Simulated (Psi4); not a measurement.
# Geometry relaxation of C$_{3}$H$_{4}$F$_{2}$ (part 1 of 4)

C$_{3}$H$_{4}$F$_{2}$, computed with wB97X-D/def2-SVPD, RKS (Psi4 1.11).

The geometry comes from this level: PBE0-D4/def2-TZVP.

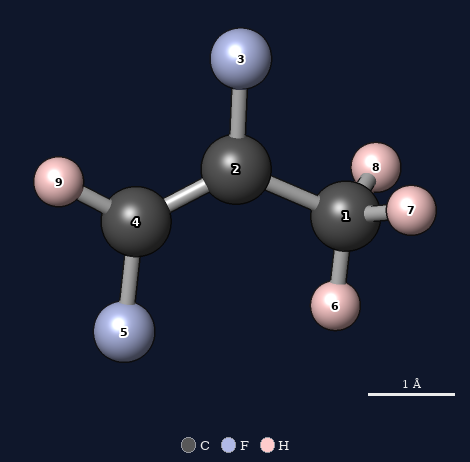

Fig. 1: The structure as given in the input (ball-and-stick view, seen at a tilt; atoms are numbered from 1 in the order of the input). Bond lengths as drawn: C–C 1.32 to 1.48 Å, C–F 1.34 to 1.35 Å and C–H 1.08 to 1.09 Å.

**Key numbers**

```csv
quantity,value
outcome,converged
total energy,−316.064430 hartree
dispersion energy,−0.002561 hartree
basis functions,138
HOMO,−9.14 eV
LUMO,2.20 eV
dipole moment,0.73 D
hardware,"1 thread of Intel Xeon (Granite Rapids), 64 GiB of memory available, shared host"
wall time,32 s
peak memory,1.2 GiB
```

**The input (calc.inp)**
```
memory 1.6 GB

molecule m {
  C
  C 1 1.475545
  F 2 1.345748 1 114.44347
  C 2 1.322829 3 117.1421 1 -179.99982
  F 4 1.339409 2 120.89604 3 -179.99975
  H 1 1.088903 2 110.27073 4 0.06328
  H 1 1.093322 6 109.00429 2 121.28597
  H 1 1.093431 6 109.00441 7 117.43614
  H 4 1.081599 2 124.54703 3 0.00456
  symmetry c1
}

set {
  basis def2-SVPD
}

E = opt('wb97x-d')
```

Run as:
```bash
psi4 -i calc.inp -o calc.out -n 1
```

**The program's output**
```
Psi4 1.11 release

gradient() will perform analytic gradient computation.

   => Loading Basis Set <=

    Name: DEF2-SVPD
    Role: ORBITAL
    Keyword: BASIS

   => WB97X-D: Empirical Dispersion <=

    Chai and Head-Gordon Dispersion Correction

        s6 =       1.000000

         ---------------------------------------------------------
                                   SCF
                              RKS Reference
                        1 Threads,   1525 MiB Core
         ---------------------------------------------------------

  ==> Geometry <==

    Molecular point group: c1
    Full point group: C1

    Geometry (in Angstrom), charge = 0, multiplicity = 1:

       Center              X                  Y                   Z               Mass
    ------------   -----------------  -----------------  -----------------  -----------------
         C           -0.000003160073    -0.430766608582    -1.548202777885    12.000000000000
         C           -0.000003160073    -0.430766608582    -0.072657777885    12.000000000000
         F           -0.000003160073    -1.655895186574     0.484206340992    18.998403162730
         C            0.000000538072     0.605718852001     0.749275585123    12.000000000000
         F           -0.000004201405     1.858747500840     0.276057163621    18.998403162730
         H            0.001128633206     0.590695697206    -1.925460276560     1.007825032230
         H           -0.883989613426    -0.949752290176    -1.928432719201     1.007825032230
         H            0.882994165506    -0.951720698266    -1.928352631526     1.007825032230
         H            0.000074431333     0.532767575378     1.828411583309     1.007825032230

  Running in c1 symmetry.

  Rotational constants: A =      0.30234  B =      0.12722  C =      0.09107 [cm^-1]
  Rotational constants: A =   9063.84213  B =   3814.08158  C =   2730.08878 [MHz]
  Nuclear repulsion =  172.975190495798955

  Charge       = 0
  Multiplicity = 1
  Electrons    = 40
  Nalpha       = 20
  Nbeta        = 20

  ==> Algorithm <==

  SCF Algorithm Type is DF.
  DIIS enabled.
  MOM disabled.
  Fractional occupation disabled.
  Guess Type is SAD.
  Energy threshold   = 1.00e-08
  Density threshold  = 1.00e-08
  Integral threshold = 1.00e-12

  ==> Primary Basis <==

  Basis Set: DEF2-SVPD
    Blend: DEF2-SVPD
    Number of shells: 58
    Number of basis functions: 138
    Number of Cartesian functions: 148
    Spherical Harmonics?: true
    Max angular momentum: 2

  ==> DFT Potential <==

   => LibXC <=

    Version 7.1.2

   => Composite Functional: WB97X-D <=

    wB97X-D Hyb-GGA Exchange-Correlation Functional

    Deriv               =              1
    GGA                 =           TRUE
    Meta                =          FALSE

    Exchange Hybrid     =           TRUE
    MP2 Hybrid          =          FALSE

   => Exchange-Correlation Functionals <=

    1.0000   wB97X-D range-separated functional

   => Exact (HF) Exchange <=

    0.7780            HF,LR [omega = 0.2000]
    0.2220               HF

   => LibXC Density Thresholds  <==

    XC_HYB_GGA_XC_WB97X_D:  1.00E-14

   => Molecular Quadrature <=

    Radial Scheme          =       TREUTLER
    Pruning Scheme         =           NONE
    Nuclear Scheme         =       TREUTLER

    Blocking Scheme        =         OCTREE
    BS radius alpha        =              1
    Pruning alpha          =              1
    Radial Points          =             75
    Spherical Points       =            302
    Total Points           =         194711
    Total Blocks           =           1512
    Max Points             =            256
    Max Functions          =            137
    Weights Tolerance      =       1.00E-15

   => Loading Basis Set <=

    Name: (DEF2-SVPD AUX)
    Role: JKFIT
    Keyword: DF_BASIS_SCF

  ==> Integral Setup <==

  DFHelper Memory: AOs need 0.196 GiB; user supplied 0.436 GiB.
  SCF_SUBTYPE=INCORE selected. In-core MEM_DF algorithm will be used.
  Using in-core AOs.

  ==> MemDFJK: Density-Fitted J/K Matrices <==

    J tasked:                   Yes
    K tasked:                   Yes
    wK tasked:                  Yes
    Omega:                2.000E-01
    Memory [MiB]:               446
    Algorithm:                 Core
    Schwarz Cutoff:           1E-12
    Mask sparsity (%):       0.7561
    Fitting Condition:        1E-10

   => Auxiliary Basis Set <=

  Basis Set: (DEF2-SVPD AUX)
    Blend: DEF2-UNIVERSAL-JKFIT
    Number of shells: 149
    Number of basis functions: 451
    Number of Cartesian functions: 533
    Spherical Harmonics?: true
    Max angular momentum: 4

  Cached 100.0% of DFT collocation blocks in 0.681 [GiB].

  Minimum eigenvalue in the overlap matrix is 7.1420907711E-05.
  Reciprocal condition number of the overlap matrix is 7.1528568904E-06.
    Using symmetric orthogonalization.

  ==> Pre-Iterations <==

  SCF Guess: Superposition of Atomic Densities via on-the-fly atomic UHF (no occupation information).

   -------------------------
    Irrep   Nso     Nmo
   -------------------------
     A        138     138
   -------------------------
    Total     138     138
   -------------------------

  ==> Iterations <==

                           Total Energy        Delta E     RMS |[F,P]|

   @DF-RKS iter SAD:  -315.55042014643573   -3.15550e+02   0.00000e+00
   @DF-RKS iter   1:  -315.95039397742534   -3.99974e-01   3.54355e-03 ADIIS/DIIS
   @DF-RKS iter   2:  -316.01903626719883   -6.86423e-02   2.39550e-03 ADIIS/DIIS
   @DF-RKS iter   3:  -316.06309924716209   -4.40630e-02   3.84067e-04 ADIIS/DIIS
   @DF-RKS iter   4:  -316.06401631518355   -9.17068e-04   1.51372e-04 ADIIS/DIIS
   @DF-RKS iter   5:  -316.06419365564318   -1.77340e-04   3.22259e-05 DIIS
   @DF-RKS iter   6:  -316.06420375005644   -1.00944e-05   8.58542e-06 DIIS
   @DF-RKS iter   7:  -316.06420440607866   -6.56022e-07   2.68285e-06 DIIS
   @DF-RKS iter   8:  -316.06420448080922   -7.47306e-08   1.08567e-06 DIIS
   @DF-RKS iter   9:  -316.06420449162982   -1.08206e-08   1.30006e-07 DIIS
   @DF-RKS iter  10:  -316.06420449192080   -2.90981e-10   2.40526e-08 DIIS
   @DF-RKS iter  11:  -316.06420449193018   -9.37916e-12   7.59990e-09 DIIS
  Energy and wave function converged.

  ==> Post-Iterations <==

   Electrons on quadrature grid:
      Ntotal   =   40.0000078749 ; deviation = 7.875e-06

    Orbital Energies [Eh]
    ---------------------

    Doubly Occupied:

       1A    -24.846018     2A    -24.844021     3A    -10.394125
       4A    -10.382147     5A    -10.316452     6A     -1.326698
       7A     -1.321809     8A     -0.900148     9A     -0.816344
      10A     -0.698188    11A     -0.648507    12A     -0.627510
      13A     -0.589044    14A     -0.562901    15A     -0.556317
      16A     -0.510757    17A     -0.505760    18A     -0.495939
      19A     -0.461066    20A     -0.336163

    Virtual:

      21A      0.082911    22A      0.087456    23A      0.113485
      24A      0.124131    25A      0.156570    26A      0.169060
      27A      0.173504    28A      0.187182    29A      0.196779
      30A      0.218163    31A      0.222735    32A      0.224908
      33A      0.238308    34A      0.257648    35A      0.264968
      36A      0.291371    37A      0.302907    38A      0.308106
      39A      0.333165    40A      0.357012    41A      0.366209
      42A      0.376987    43A      0.380655    44A      0.400855
      45A      0.415347    46A      0.424495    47A      0.436806
      48A      0.445229    49A      0.445307    50A      0.452334
      51A      0.465494    52A      0.478395    53A      0.481241
      54A      0.502967    55A      0.545342    56A      0.552055
      57A      0.554471    58A      0.564598    59A      0.581334
      60A      0.593572    61A      0.602965    62A      0.607181
      63A      0.641067    64A      0.668976    65A      0.676618
      66A      0.700016    67A      0.749340    68A      0.786365
      69A      0.792905    70A      0.810363    71A      0.821133
      72A      0.833346    73A      0.851534    74A      0.864058
      75A      0.867271    76A      0.875694    77A      0.934808
      78A      0.959461    79A      0.963659    80A      1.028159
      81A      1.035440    82A      1.046878    83A      1.058787
      84A      1.094336    85A      1.131239    86A      1.142760
      87A      1.166951    88A      1.200346    89A      1.235809
      90A      1.269227    91A      1.343836    92A      1.360998
      93A      1.438702    94A      1.580839    95A      1.586020
      96A      1.656975    97A      1.696132    98A      1.748652
      99A      1.776860   100A      1.842950   101A      1.864165
     102A      1.884026   103A      1.898339   104A      1.953875
     105A      1.981428   106A      1.995187   107A      2.017124
     108A      2.018255   109A      2.057899   110A      2.068735
     111A      2.182865   112A      2.196206   113A      2.256924
     114A      2.334059   115A      2.352925   116A      2.375461
     117A      2.461173   118A      2.463590   119A      2.495088
     120A      2.546186   121A      2.658128   122A      2.735937
     123A      2.739508   124A      2.939237   125A      3.030540
     126A      3.113795   127A      3.122591   128A      3.165434
     129A      3.447598   130A      3.454239   131A      3.456172
     132A      3.498659   133A      3.506817   134A      3.536360
     135A      3.652204   136A      3.686089   137A      4.056639
     138A      4.081207

    Final Occupation by Irrep:
              A
    DOCC [    20 ]
    NA   [    20 ]
    NB   [    20 ]

  @DF-RKS Final Energy:  -316.06420449193018

   => Energetics <=

    Nuclear Repulsion Energy =            172.9751904957989552
    One-Electron Energy =                -777.4708181008907104
    Two-Electron Energy =                 315.3524845692102190
    DFT Exchange-Correlation Energy =     -26.9185134468376184
    Empirical Dispersion Energy =          -0.0025480092110754
    VV10 Nonlocal Energy =                  0.0000000000000000
    Total Energy =                       -316.0642044919301838

Computation Completed

Properties will be evaluated at   0.000000,   0.000000,   0.000000 [a0]

Properties computed using the SCF density matrix

 Multipole Moments:

 ------------------------------------------------------------------------------------
     Multipole            Electronic (a.u.)      Nuclear  (a.u.)        Total (a.u.)
 ------------------------------------------------------------------------------------

 L = 1.  Multiply by 2.5417464519 to convert [e a0] to [Debye]
 Dipole X            :         -0.0001791            0.0002016            0.0000225
 Dipole Y            :          0.8718516           -0.9207220           -0.0488704
 Dipole Z            :          4.1428339           -4.4237966           -0.2809627
 Magnitude           :                                                    0.2851813

 ------------------------------------------------------------------------------------

	total time  =          9 seconds =       0.15 minutes

         ------------------------------------------------------------
                                   SCF GRAD
         ------------------------------------------------------------

  ==> Geometry <==

    Molecular point group: c1
    Full point group: C1

    Geometry (in Angstrom), charge = 0, multiplicity = 1:

       Center              X                  Y                   Z               Mass
    ------------   -----------------  -----------------  -----------------  -----------------
         C           -0.000003160073    -0.430766608582    -1.548202777885    12.000000000000
         C           -0.000003160073    -0.430766608582    -0.072657777885    12.000000000000
         F           -0.000003160073    -1.655895186574     0.484206340992    18.998403162730
         C            0.000000538072     0.605718852001     0.749275585123    12.000000000000
         F           -0.000004201405     1.858747500840     0.276057163621    18.998403162730
         H            0.001128633206     0.590695697206    -1.925460276560     1.007825032230
         H           -0.883989613426    -0.949752290176    -1.928432719201     1.007825032230
         H            0.882994165506    -0.951720698266    -1.928352631526     1.007825032230
         H            0.000074431333     0.532767575378     1.828411583309     1.007825032230

  Nuclear repulsion =  172.975190495798984

  ==> Basis Set <==

  Basis Set: DEF2-SVPD
    Blend: DEF2-SVPD
    Number of shells: 58
    Number of basis functions: 138
    Number of Cartesian functions: 148
    Spherical Harmonics?: true
    Max angular momentum: 2

  ==> DFJKGrad: Density-Fitted SCF Gradients <==

    Gradient:                    1
    J tasked:                  Yes
    K tasked:                  Yes
    wK tasked:                 Yes
    Omega:               2.000E-01
    Integrals threads:           1
    Memory [MiB]:             1144
    Schwarz Cutoff:          1E-12
    Fitting Condition:       1E-10

   => Auxiliary Basis Set <=

  Basis Set: (DEF2-SVPD AUX)
    Blend: DEF2-UNIVERSAL-JKFIT
    Number of shells: 149
    Number of basis functions: 451
    Number of Cartesian functions: 533
    Spherical Harmonics?: true
    Max angular momentum: 4

   => Molecular Quadrature <=

    Radial Scheme          =       TREUTLER
    Pruning Scheme         =           NONE
    Nuclear Scheme         =       TREUTLER

    Blocking Scheme        =         OCTREE
    BS radius alpha        =              1
    Pruning alpha          =              1
    Radial Points          =             75
    Spherical Points       =            302
    Total Points           =         194711
    Total Blocks           =           1512
    Max Points             =            256
    Max Functions          =            137
    Weights Tolerance      =       1.00E-15

  -Total Gradient:
     Atom            X                  Y                   Z
    ------   -----------------  -----------------  -----------------
       1       -0.000058931970     0.000643602115     0.001843713736
       2       -0.000002068922     0.004862084559     0.000918042644
       3        0.000003520667     0.001852838112    -0.000816261153
       4       -0.000005304927    -0.005599404745    -0.001480638922
       5        0.000000228291    -0.001655389505     0.000511047724
       6        0.000001673631    -0.004084500836     0.001591047467
       7        0.003448349577     0.001829244592     0.001467708431
       8       -0.003387250813     0.001793526403     0.001441582684
       9        0.000002363603     0.000350866933    -0.005117174864

	total time  =          3 seconds =       0.05 minutes

    			-----------------------------------------

    			 OPTKING 3.0: for geometry optimizations

    			        with contributions from

    			-----------------------------------------

	                            ===> Fragment 1 <==

	 Z (Atomic Numbers)          Masses                          Geom
	       6.000000            12.000000         -0.00000597 -0.81403091 -2.92567924
	       6.000000            12.000000         -0.00000597 -0.81403091 -0.13730330
	       9.000000            18.998403         -0.00000597 -3.12918840  0.91501737
	       6.000000            12.000000          0.00000102  1.14464274  1.41592565
	       9.000000            18.998403         -0.00000794  3.51252371  0.52167243
	       1.000000             1.007825          0.00213281  1.11625309 -3.63859259
	       1.000000             1.007825         -1.67049827 -1.79477172 -3.64420969
	       1.000000             1.007825          1.66861714 -1.79849147 -3.64405835
	       1.000000             1.007825          0.00014065  1.00678481  3.45519714

	 - Coordinate -           - BOHR/RAD -       - ANG/DEG -
	 H(5,9)           =         3.858017           2.041575
	 R(1,2)           =         2.788376           1.475545
	 R(1,6)           =         2.057728           1.088903
	 R(1,7)           =         2.066079           1.093322
	 R(1,8)           =         2.066285           1.093431
	 R(2,3)           =         2.543095           1.345748
	 R(2,4)           =         2.499785           1.322829
	 R(4,5)           =         2.531116           1.339409
	 R(4,9)           =         2.043926           1.081599
	 B(1,2,3)         =         1.997415         114.443470
	 B(1,2,4)         =         2.241255         128.414430
	 B(2,1,6)         =         1.924587         110.270730
	 B(2,1,7)         =         1.925993         110.351278
	 B(2,1,8)         =         1.925878         110.344683
	 B(2,4,5)         =         2.110034         120.896040
	 B(2,4,9)         =         2.173756         124.547030
	 B(3,2,4)         =         2.044515         117.142100
	 B(5,4,9)         =         1.999396         114.556930
	 B(6,1,7)         =         1.902484         109.004290
	 B(6,1,8)         =         1.902486         109.004410
	 B(7,1,8)         =         1.881637         107.809835
	 D(1,2,4,5)       =         0.000000           0.000000
	 D(1,2,4,9)       =        -3.141509        -179.995231
	 D(3,2,1,6)       =        -3.140485        -179.936516
	 D(3,2,1,7)       =         1.039918          59.582938
	 D(3,2,1,8)       =        -1.037774         -59.460085
	 D(3,2,4,5)       =         3.141593         180.000000
	 D(3,2,4,9)       =         0.000080           0.004560
	 D(4,2,1,6)       =         0.001104           0.063280
	 D(4,2,1,7)       =        -2.101678        -120.417266
	 D(4,2,1,8)       =         2.103815         120.539711
```
